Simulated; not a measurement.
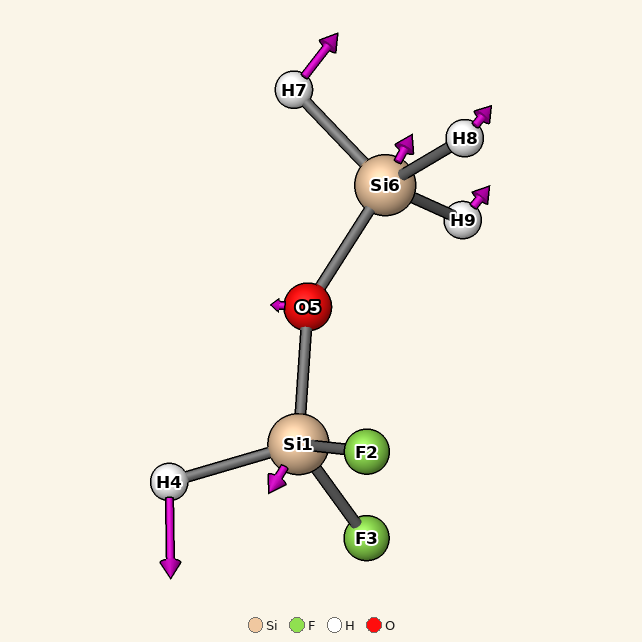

The arrows show one normal mode. Harmonic vibrations computed with RKS PBE0-D4/def2-TZVP at a stationary point of the same level.

Q: At what wavenumber does it lie?

A: 595 cm⁻¹; it is mode 7 of 21 counted from the lowest.

Timing: the PBE0-D4/def2-TZVP vibrational analysis behind this (9 atoms in its input) needed 94 s of wall time on 4 threads of Arm Neoverse V2. The host was shared, and the program was a development build.
